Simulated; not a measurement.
# KMgH3 (model cell, started as cubic perovskite with Mg in the octahedra): phonon inputs changed

Wanted: the effect of changed and faulty phonon settings on KMgH3 (model cell, started as cubic perovskite with Mg in the octahedra).

Method: DFT LDA, scalar-relativistic, plane waves, PAW; PAW set soft_1.

The structure was built from a prototype and need not be the compound's stable phase.

### 1. The structure

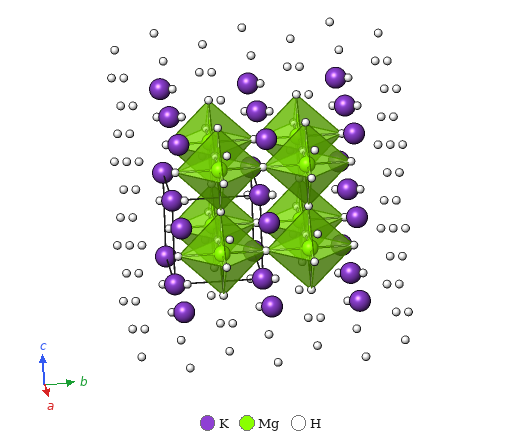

Start, viewed slightly off an axis; potassium purple, magnesium green, hydrogen white. 2×2×2 cells are drawn. Some periodic images of atoms are drawn too.

### 2. Linear response at the zone centre

The cell comes from relaxations at this level that are not shown. The zone centre comes first: it holds the modes that light can see, as far as symmetry allows. The response to a homogeneous field gives the Born charges and the dielectric tensor.

File input.yaml:

```yaml
crystal:
  lattice:
    - [3.9129695371, 0.0, 0.0]
    - [0.0, 3.9129695371, 0.0]
    - [0.0, 0.0, 3.9129695371]
  atoms:
    - { symbol: K, position: [0.0, 0.0, 0.0] }
    - { symbol: Mg, position: [0.5, 0.5, 0.5] }
    - { symbol: H, position: [0.5, 0.5, 0.0] }
    - { symbol: H, position: [0.5, 0.0, 0.5] }
    - { symbol: H, position: [0.0, 0.5, 0.5] }
kpoints:
  mp_grid: { grid: [8, 8, 8] }
hamiltonian:
  xc: lda
  pseudopotentials: { kind: paw, paw: { folder: soft_1 }, xc_functional: pbe }
scf:
  occupations: { method: fixed }
output:
  eigenvalues: true
phonons:
  method: dfpt
  dielectric: true
  rigid_motions: translations
```

Run with:

```sh
> dft run input.yaml --threads 4 --pin off --max-ram 16384MiB --backend cpu --events-out ev --progress --plain --runs-dir out
```

Numbers of over 12 decimals in the logs are rounded to 6 here.

The program printed:

```text
Engine: dft, aarch64-unknown-linux-gnu
Pseudopotentials: kind: paw
Pseudopotential: K, paw, valence charge 9, recommended cutoff 420 eV (normal), soft_1/K.paw
Pseudopotential: Mg, paw, valence charge 10, recommended cutoff 420 eV (normal), soft_1/Mg.paw
Pseudopotential: H, paw, valence charge 1, recommended cutoff 420 eV (normal), soft_1/H.paw
Functional definition: SPW92
  exchange = slater_x
  correlation = pw_c
Crystal: 5 atoms, lattice volume = 59.913 Å³
Basis set: ecut = 420 eV, 1189 PW (Γ), exchange–correlation on 54×54×54 points (8 copies of the dense FFT grid, shifted against one another)
Bands: 16, of which v1, the nominal top of the filled ones, is band 11 counted from 1 (10 counted from 0)
Symmetry: 48 space group operations
k-points: 170 of 512 (irreducible under 2 space group operations, time reversal used)
Non-local potential: K, projectors of the file, l = 0: 3, l = 1: 2, l = 2: 2
Non-local potential: Mg, projectors of the file, l = 0: 3, l = 1: 2, l = 2: 1
Non-local potential: H, projectors of the file, l = 0: 2, l = 1: 1
PAW form: soft (Blöchl's): semilocal exchange-correlation on the pseudo side does not see the compensation charge
PAW frozen core: K, regenerated for the run's functional, and the local potential with it (the file was generated under x = pbe(κ = 0.804, μ = 0.219515), c = pbe(β = 0.066725))
PAW frozen core: Mg, regenerated for the run's functional, and the local potential with it (the file was generated under x = pbe(κ = 0.804, μ = 0.219515), c = pbe(β = 0.066725))
PAW one-centre angular grid: K, 110 points (default); XC on 64 Gauss nodes
PAW one-centre angular grid: Mg, 110 points (default); XC on 64 Gauss nodes
PAW one-centre angular grid: H, 110 points (default); XC on 64 Gauss nodes
Initial density: superposition of atomic densities (chi_scale 0.1, normalization cell, long waves kept (reshape's long-wave potential 0.00 eV rms))
Initial wavefunctions: pseudopotential atomic-orbital guess
Functional: x = slater, c = lda
SCF iter   1: F=—  HF=-3447.185236 eV  |F-HF|=—  |Δ(HF+E_count)|=         —  Δρ=6.03e-2  dr2=2.06e0  ethr=3.10e-3  ⟨swp⟩=4.7  Hψ=13709  notcnv=0  defer=428
preconditioner: auto → Resta (q_TF=auto, 2.309 Å⁻¹)  ε∞=2.5  [insulator: Δε(μ)=3.471 eV  Ē_g=13.751 eV  n_scr=18 (ndim 8)  ℏωp=16.6 eV  f_vac=0.000  ε∞_Penn≈2.5]
SCF iter   2: F=—  HF=-3446.508847 eV  |F-HF|=—  |Δ(HF+E_count)|=   6.76e-1  Δρ=2.56e-2  dr2=4.31e-1  ethr=3.10e-3  ⟨swp⟩=2.0  Hψ=4983  notcnv=0  defer=432
SCF iter   3: F=—  HF=-3446.338212 eV  |F-HF|=—  |Δ(HF+E_count)|=   1.71e-1  Δρ=3.35e-3  dr2=4.37e-3  ethr=1.96e-3  ⟨swp⟩=2.0  Hψ=3454  notcnv=0  defer=458
SCF iter   4: F=—  HF=-3446.338109 eV  |F-HF|=—  |Δ(HF+E_count)|=   1.04e-4  Δρ=8.36e-4  dr2=2.12e-4  ethr=1.98e-5  ⟨swp⟩=2.1  Hψ=3760  notcnv=0  defer=503
SCF iter   5: F=—  HF=-3446.338139 eV  |F-HF|=—  |Δ(HF+E_count)|=   3.09e-5  Δρ=5.99e-5  dr2=1.11e-6  ethr=9.61e-7  ⟨swp⟩=2.0  Hψ=4550  notcnv=0  defer=502
SCF iter   6: F=—  HF=-3446.338140 eV  |F-HF|=—  |Δ(HF+E_count)|=   8.66e-7  Δρ=1.49e-5  dr2=7.25e-8  ethr=5.03e-9  ⟨swp⟩=2.3  Hψ=4068  notcnv=0  defer=278
SCF iter   7: F=—  HF=-3446.338140 eV  |F-HF|=—  |Δ(HF+E_count)|=   4.85e-8  Δρ=1.60e-6  dr2=1.41e-9  ethr=3.29e-10  ⟨swp⟩=2.0  Hψ=3556  notcnv=0  defer=278
SCF iter   8: F=-3446.338140 eV  HF=-3446.338140 eV  |F-HF|=4.09e-12  |Δ(HF+E_count)|=  5.33e-10  Δρ=1.87e-7  dr2=2.33e-11  ethr=1.00e-12  ⟨swp⟩=11.8  Hψ=18398  notcnv=0
SCF 1 converged in 8 iterations: F = -3446.338140 eV  dr2 = 2.33e-11
  greatest PAW one-centre occupation: 1.000 electrons in one spin orbital (limit 2), on the Mg atom at site 1 (counted from 0), in its partial waves of l = 1
DFPT response loops at Γ: preconditioner auto → none (the input reference at scf.mixing.eps_inf says where Resta's filter doesn't serve); β = 0.50; Broyden in place of MSR1
SCF converged after 8 iterations
Free energy (F): -3446.338140 eV
Harris-Foulkes:  -3446.338140 eV  (|F-HF|=4.09e-12)
Internal energy: -3446.338140 eV  (E = F + TS)
E sigma→0 (E₀):  -3446.338140 eV
Fermi energy:    3.580608 eV
--- Per-component energies (eV) ---
  E_band       = -459.859608
  E_kinetic    = 366.031347
  E_local      = -2298.380456  (includes V_loc(G=0)·N_el)
  E_nonlocal   = 212.261193
  E_hartree    = 785.501436
  E_xc         = -186.953070
  E_vxc        = -234.007443  (∫ρ·V_xc dr)
  E_paw        = -1024.113509  (= ΣΔE_a)
  E_vpaw       = -76.764618  (= ΣTr[D̂ρ^β])
  E_aug_tail   = -0.002576  (compensation charges beyond the density's cutoff)
  E_ewald      = -1301.090485
  E_core_change = 0.407980  (= ΣΔE_core)
  E_smearing   = -0.000000  (= −TS)
  E_closure    = 0.000000  (closes the sum)
  Σ components = -3446.338140   (vs F -3446.338140, Δ=0.00e0)
--- Band table (eV; the first three rows and the last of 170) ---
  k-point 0: bands = [... 7 lower, -8.7539, -2.3369, 3.0139, 3.0139, 9.3768, 9.3768, 9.3768, 11.6270, ... 1 higher]
  k-point 1: bands = [... 7 lower, -8.7497, -2.1674, 2.7590, 3.0849, 9.2852, 9.2852, 9.4624, 11.1529, ... 1 higher]
  k-point 2: bands = [... 7 lower, -8.7395, -1.6914, 2.0702, 3.2708, 9.0641, 9.0641, 9.8967, 10.2163, ... 1 higher]
  k-point 169: bands = [... 7 lower, -8.9407, 1.2684, 1.2684, 1.2684, 5.9198, 9.1986, 9.1986, 9.1986, ... 1 higher]
--- Phonons (Γ-DFPT): 4 representative perturbations + reference, on 170 of 512 k-points (Σ response iterations 14) ---
  k mesh reduced under 2 symmetry operations, with k and −k counted as one. Each operation leaves every solved perturbation unchanged. A smaller set is not considered because the run solves the response to a homogeneous field
  ASR residual: 1.536e-4 → 0.000e0 eV/Å²; symmetrization residual: 1.046e-6 eV/Å²
  ASR residual per site (eV/Å²): 7.47e-5 1.54e-4 2.49e-5 2.49e-5 2.49e-5
  Γ frequencies (cm⁻¹): 0.00 0.00 0.00 196.42 196.42 196.42 596.05 596.05 596.05 638.27 638.27 638.27 1270.32 1270.32 1270.32
  ε∞ (high-frequency dielectric tensor):
        3.801311     0.000000     0.000000
        0.000000     3.801311     0.000000
        0.000000     0.000000     3.801311
  ε⁰ (static dielectric tensor: ions relaxed, cell fixed):
        8.955194    -0.000000    -0.000000
       -0.000000     8.955194     0.000000
       -0.000000     0.000000     8.955194
  ε⁰ − ε∞ (ionic part):
        5.153883    -0.000000    -0.000000
       -0.000000     5.153883     0.000000
       -0.000000     0.000000     5.153883
  softest optical mode at Γ: 196.42 cm⁻¹; the repairs (sum rule, projections) moved no ω² at Γ by more than (3.31 cm⁻¹)²
  Born effective charges Z* (e; rows j = field, columns β = displacement):
    site 0:
         0.94844    0.00000    0.00000
         0.00000    0.94844    0.00000
         0.00000    0.00000    0.94844
    site 1:
         1.83517    0.00000    0.00000
        -0.00000    1.83517    0.00000
         0.00000    0.00000    1.83517
    site 2:
        -0.80181    0.00000    0.00000
        -0.00000   -0.80181    0.00000
         0.00000    0.00000   -1.17999
    site 3:
        -0.80181    0.00000    0.00000
        -0.00000   -1.17999    0.00000
         0.00000    0.00000   -0.80181
    site 4:
        -1.17999    0.00000    0.00000
        -0.00000   -0.80181    0.00000
         0.00000    0.00000   -0.80181
  Z* charge neutrality: 1.048e-6 e pre-enforcement
  k-mesh period / interband length: 31.3 Å / 1.50 Å = 20.83 at k = (0.0000, 0.0000, -0.5000), direct gap 5.179 eV — 14 or more, which is no proof of convergence
  optical modes at Γ without the LO–TO term, one row a degenerate level:
      ω (cm⁻¹)  modes    IR ((D/Å)²/amu)
        196.42      3             0.4169
        596.05      3           137.9874
        638.27      3             0.0000
       1270.32      3            56.6697
  optical modes at Γ + LO–TO along q̂ = [1.0000, 0.0000, 0.0000]:
      ω (cm⁻¹)  modes    IR ((D/Å)²/amu)
        196.42      2             0.2779
        197.75      1             0.0227
        596.05      2            91.9916
        638.27      3             0.0000
        846.00      1            30.1826
       1270.32      2            37.7798
       1364.44      1            34.8194
  optical modes at Γ + LO–TO along q̂ = [0.0000, 1.0000, 0.0000]:
      ω (cm⁻¹)  modes    IR ((D/Å)²/amu)
        196.42      2             0.2779
        197.75      1             0.0227
        596.05      2            91.9916
        638.27      3             0.0000
        846.00      1            30.1826
       1270.32      2            37.7798
       1364.44      1            34.8194
  optical modes at Γ + LO–TO along q̂ = [0.0000, 0.0000, 1.0000]:
      ω (cm⁻¹)  modes    IR ((D/Å)²/amu)
        196.42      2             0.2779
        197.75      1             0.0227
        596.05      2            91.9916
        638.27      3             0.0000
        846.00      1            30.1826
       1270.32      2            37.7798
       1364.44      1            34.8194
```

The job ended after 25 s (4 threads of Arm Neoverse V1, shared host; peak memory 0.78 GiB; 95 s of CPU time).

The column dr2 measures how far the density is from self-consistency, as an energy; F and HF (Harris–Foulkes) agree once it is small.

Numbers from this step:

| Quantity | Value |
| --- | --- |
| gap on the k-mesh | 2.339 eV |
| volume per atom | 11.98 Å³ |
| sum-rule residual before enforcement | 1.54e-4 eV/Å² |
| miss of the charge sum rule | 1.05e-6 e |
| point group | m-3m |
| highest optical mode at the zone centre (no LO-TO term) | 1270 cm⁻¹ |
| lowest optical zone-centre mode | 196.4 cm⁻¹ |
| mean high-frequency dielectric constant | 3.801 |
| largest Born charge (third of the trace) | 1.835 e |
| mean static dielectric constant | 8.955 |
| top of the zone-centre spectrum with the field | 1364 cm⁻¹ |

Without the LO-TO term. Patterns of degenerate modes are one choice out of their space. Modes at Γ, with each element's share of the kinetic energy:

```
mode  frequency (cm⁻¹)  symmetry  K %  Mg %  H %
   1               0.0  acoustic   59    37    5
   2               0.0  acoustic   59    37    5
   3               0.0  acoustic   59    37    5
   4             196.4       T1u   41    57    3
   5             196.4       T1u   41    57    3
   6             196.4       T1u   41    57    3
   7             596.0       T1u    0     5   94
   8             596.0       T1u    0     5   94
   9             596.0       T1u    0     5   94
  10             638.3       T2u    0     0  100
  11             638.3       T2u    0     0  100
  12             638.3       T2u    0     0  100
  13            1270.3       T1u    0     1   99
  14            1270.3       T1u    0     1   99
  15            1270.3       T1u    0     1   99
```

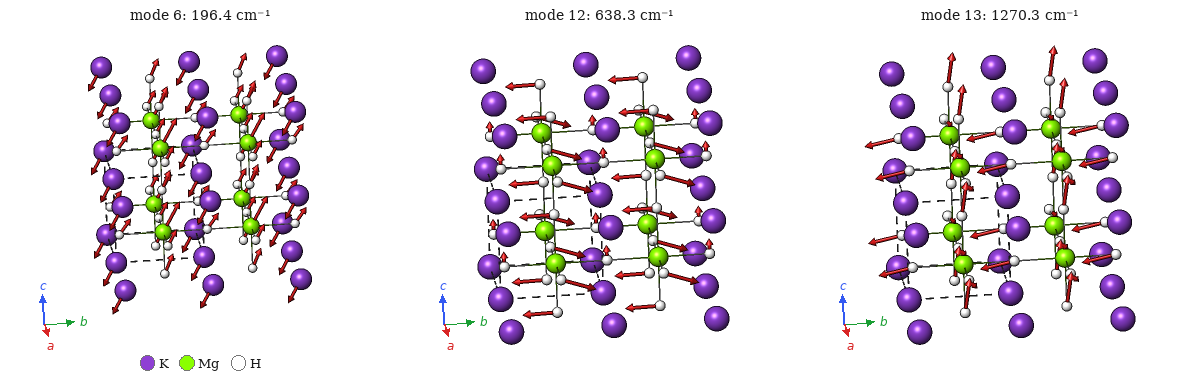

Displacement patterns of modes 6, 12 and 13 at Γ; arrows are exaggerated. 2×2×2 cells are drawn. Some periodic images of atoms are drawn too.

Before it was imposed, the acoustic sum rule was missed by 1.5e-4 eV/Å² and the charge sum rule by 1.0e-6 e. Small misses are needed for a sound result but don't prove that mesh and cutoff are converged. The lowest optical mode is real, 196 cm⁻¹.

### 3. Phonons on a q mesh

Stability and thermal properties need the whole zone. Linear response on a 4×4×4 q mesh gives force constants as far as a supercell of that size would, and the tensors from the zone-centre run are typed in so that the long-range dipole term is interpolated apart.

input.yaml, the sections that differ from step 2:

```yaml
phonons:
  method: dfpt
  qmesh: [4, 4, 4]
  temperatures: { t_max: 1000, t_step: 50 }
  qpath:
    path:
      - [[0.0, 0.0, 0.0], [0.0, 0.5, 0.0], [0.5, 0.5, 0.0], [0.0, 0.0, 0.0], [0.5, 0.5, 0.5], [0.0, 0.5, 0.0]]
      - [[0.5, 0.5, 0.5], [0.5, 0.5, 0.0]]
    npoints: 10
  non_analytic_term:
    high_frequency_dielectric_tensor: [[3.8013, 0.0, 0.0], [0.0, 3.8013, 0.0], [0.0, 0.0, 3.8013]]
    born_effective_charges:
      - { species: K, tensor: [[0.9484, 0.0, 0.0], [0.0, 0.9484, 0.0], [0.0, 0.0, 0.9484]] }
      - { species: Mg, tensor: [[1.8352, 0.0, 0.0], [0.0, 1.8352, 0.0], [0.0, 0.0, 1.8352]] }
      - { species: H, tensor: [[-0.8018, 0.0, 0.0], [0.0, -0.8018, 0.0], [0.0, 0.0, -1.18]] }
      - { species: H, tensor: [[-0.8018, 0.0, 0.0], [0.0, -1.18, 0.0], [0.0, 0.0, -0.8018]] }
      - { species: H, tensor: [[-1.18, 0.0, 0.0], [0.0, -0.8018, 0.0], [0.0, 0.0, -0.8018]] }
    source: "zone-centre run at this cell"
# crystal, kpoints, hamiltonian, scf, output: as in step 2
```

The program printed:

```text
[...]
Crystal: 5 atoms, lattice volume = 59.913 Å³
Basis set: ecut = 420 eV, 1189 PW (Γ), exchange–correlation on 54×54×54 points (8 copies of the dense FFT grid, shifted against one another)
Bands: 16, of which v1, the nominal top of the filled ones, is band 11 counted from 1 (10 counted from 0)
Symmetry: 48 space group operations
k-points: 35 of 512
[...]
SCF iter   1: F=—  HF=-3447.185238 eV  |F-HF|=—  |Δ(HF+E_count)|=         —  Δρ=6.03e-2  dr2=2.06e0  ethr=3.10e-3  ⟨swp⟩=4.7  Hψ=2822  notcnv=0  defer=82
[...]
SCF iter   9: F=-3446.338140 eV  HF=-3446.338140 eV  |F-HF|=0.00e0  |Δ(HF+E_count)|=    0.00e0  Δρ=1.68e-8  dr2=1.39e-13  ethr=1.00e-12  ⟨swp⟩=10.8  Hψ=3447  notcnv=0
SCF 1 converged in 9 iterations: F = -3446.338140 eV  dr2 = 1.39e-13
[...]
NSCF: frozen V_eff on 35 k-points
[...]
DFPT response loops at q = (0, 0, 0) (fractional): preconditioner auto → none (the input reference at scf.mixing.eps_inf says where Resta's filter doesn't serve); β = 0.50; Broyden in place of MSR1
[...]
SCF converged after 9 iterations
Free energy (F): -3446.338140 eV
[...]
Internal energy: -3446.338140 eV  (E = F + TS)
E sigma→0 (E₀):  -3446.338140 eV
Fermi energy:    3.580611 eV
[...]
--- Band table (eV; the first three rows and the last of 35) ---
  k-point 0: bands = [... 7 lower, -8.7539, -2.3369, 3.0139, 3.0139, 9.3768, 9.3768, 9.3768, 11.6270, ... 1 higher]
  k-point 1: bands = [... 7 lower, -8.7497, -2.1673, 2.7590, 3.0849, 9.2852, 9.2852, 9.4624, 11.1529, ... 1 higher]
  k-point 2: bands = [... 7 lower, -8.7395, -1.6914, 2.0702, 3.2708, 9.0641, 9.0641, 9.8967, 10.2163, ... 1 higher]
  k-point 34: bands = [... 7 lower, -8.9407, 1.2684, 1.2684, 1.2684, 5.9198, 9.1986, 9.1986, 9.1986, ... 1 higher]
--- Phonons (Γ-DFPT): 4 representative perturbations + reference (Σ response iterations 14) ---
  ASR residual: 6.569e-6 → 0.000e0 eV/Å²; symmetrization residual: 3.026e-7 eV/Å²
  ASR residual per site (eV/Å²): 3.92e-6 4.84e-6 6.57e-6 6.57e-6 6.57e-6
[...]
--- Phonons (arbitrary-q DFPT): 10 irreducible q on the 4×4×4 mesh ---
  q = [0.0000, 0.0000, 0.0000] (star 1, of the zone-centre solve; hermiticity 1.08e-7, symmetrization 8.41e-13): -0.00 -0.00 -0.00 196.42 196.42 196.42 596.05 596.05 596.05 638.27 638.27 638.27 1270.32 1270.32 1270.32
  q = [0.0000, 0.0000, 0.2500] (star 6, 9 solved perturbations in 1560 linear systems a pass and spin channel, the states on 200 of 512 k-point pairs; hermiticity 1.97e-7, symmetrization 4.07e-13): 91.10 91.10 121.79 190.99 190.99 226.62 611.80 611.80 645.54 645.54 658.67 846.35 1266.68 1266.68 1359.88
[...]
q = [0.0000, 0.2500, -0.5000] (star 12, 15 solved perturbations on 200 of 512 k-point pairs; hermiticity 1.37e-7, symmetrization 1.57e-14): 128.90 129.12 138.77 196.20 247.63 272.79 530.33 652.53 659.51 671.53 716.44 839.76 1167.64 1260.69 1399.78
[...]
sum rule: each row above includes the acoustic sum rule's correction from the zone centre's row sums; it moved no ω² by more than (1.33 cm⁻¹)²
  mesh force constants: q→R imaginary residual 1.40e-18; ASR residual 6.569e-6 → 0.000e0 eV/Å²; symmetrization residual 2.665e-15 eV/Å²
  interpolated dispersion: 63 rows × 15 modes
  density of states and harmonic sums: on the 16×16×16 q-mesh, interpolated from the force constants of a 4×4×4 supercell (with the dipole–dipole term of supplied tensors)
  largest difference from the sums on the solved wave vectors: F 1.12e-2 eV, S 1.53e-5 and C_V 3.92e-6 eV/K
  zero-point energy: 0.553002 eV/cell   skipped modes (ω ≤ 0): 3   left out of the sums: 4.88e-5 of the cell's modes: C_V's classical limit lies that fraction below 3 k_B per atom; for a crystal, a wire or a layer, F and S can be off by more, and a phonons.interpolated_qmesh denser along its periods is the remedy for the sampling
```

It took 5.3 min on 4 threads; peak memory 1.3 GiB.

Numbers from this step:

- sum-rule residual before enforcement: 6.57e-6 eV/Å²
- lowest frequency on the path: 0 cm⁻¹
- highest frequency on the path or at a solved wavevector: 1460 cm⁻¹
- mean frequency: 594.7 cm⁻¹
- Debye temperature (second moment): 1344 K
- logarithmic mean frequency: 439 cm⁻¹
- lowest mode on the q mesh (acoustic modes at Γ apart): 91.1 cm⁻¹
- zero-point energy per atom: 110.6 meV
- heat capacity at 300 K: 14.33 J/(mol atoms K)
- vibrational entropy at 300 K: 14.24 J/(mol atoms K)
- edges of the widest gap between branches, on path and mesh: 846.5, 1092 cm⁻¹

Frequencies (cm⁻¹) solved at each irreducible wavevector; negative means imaginary. Frequencies by wavevector, by row:

```
q in reciprocal lattice units  star  mode 1  mode 2  mode 3  mode 4  mode 13  mode 14  mode 15
                        0 0 0     1       0       0       0   196.4     1270     1270     1270
                     0 0 0.25     6    91.1    91.1   121.8     191     1267     1267     1360
                     0 0 -0.5     3   130.5   130.5   162.8   183.2     1263     1263     1355
                  0 0.25 0.25    12   101.3   114.2   145.1   192.9     1202     1264     1392
                  0 0.25 -0.5    12   128.9   129.1   138.8   196.2     1168     1261     1400
                  0 -0.5 -0.5     3   127.3     131     131   206.7     1092     1259     1418
               0.25 0.25 0.25     8     122     122   136.9   238.9     1199     1199     1419
               0.25 0.25 -0.5    12   127.8   137.3     140   239.4     1154     1196     1430
               0.25 -0.5 -0.5     6   138.4     140     140   261.6     1100     1180     1445
               -0.5 -0.5 -0.5     1   148.7   148.7   148.7   308.6     1108     1108     1460
```

Symmetry leaves 10 wavevectors to solve. The lowest mode among them, the acoustic zeros apart, lies at q = (0, 0, 0.25) and is real, 91.1 cm⁻¹.

(Continued in part 2 of 2.)

[Logs are printed without paths, hosts, clocks, repeated set-up lines and the standing remarks that a program may print on its own settings, such as how far it seeks lower states.]

[Hosts, paths, dates, database ids (printed as entryN), source tags and the programs' standing remarks are cut or masked in the printed files.]
